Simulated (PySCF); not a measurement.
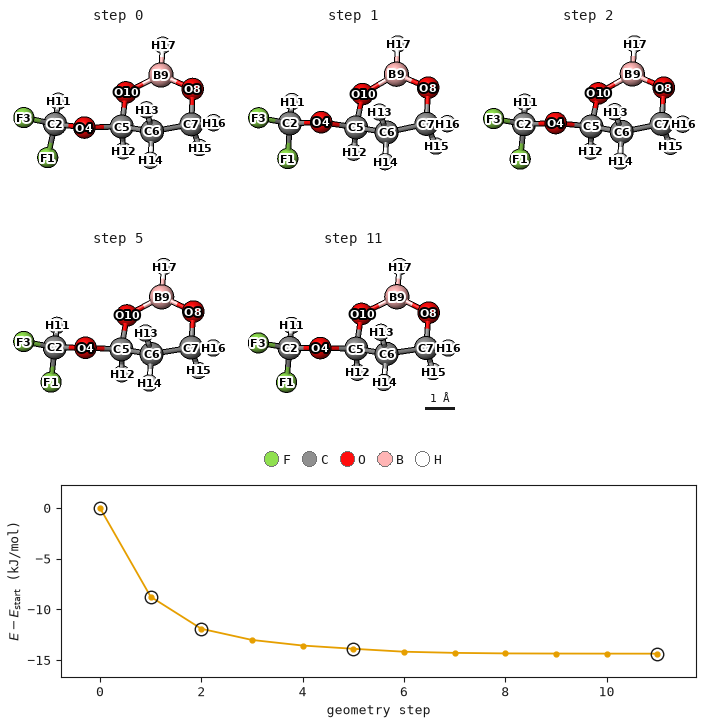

Frames of a relaxation of C4H7BF2O3, marked on the history of the run. A ball-and-stick model, seen from a free direction.

The start comes from GFN2-xTB. Its atoms were then displaced at random by about 0.01 Å.

Theory: PBE0-D3(BJ)/def2-SVP geometry optimisation, gas phase in PySCF 2.14.0, density-fitted response routines. 

Q: Describe the path.

A: After 11 geometry steps the energy has fallen by 14.4 kJ/mol. The atom that moves furthest after the best rigid fit is F1 (0.15 Å). By element the largest moves are F 0.15 Å, O 0.09 Å, H 0.08 Å, B 0.05 Å, C 0.04 Å. Some distances before and after: C2–O4 1.315 → 1.363 Å, O8–B9 1.316 → 1.354 Å, O4–C5 1.432 → 1.395 Å, C5–O10 1.381 → 1.405 Å. Among the angles between lasting bonds that change: F1–C2–F3 105.2° → 108.2°, O8–B9–O10 124.4° → 122.3°. Cost: 5.1 min on 1 thread of Arm Neoverse N1 (shared host). From step 0 to 1: F1 moves most (0.21 Å), energy −8.75 kJ/mol. From step 1 to 2: F1 moves most (0.09 Å), energy −3.16 kJ/mol. From step 2 to 5: O and H atoms move most (0.08 Å), energy −1.97 kJ/mol. From step 5 to 11: O10 moves most (0.08 Å), energy −0.48 kJ/mol.
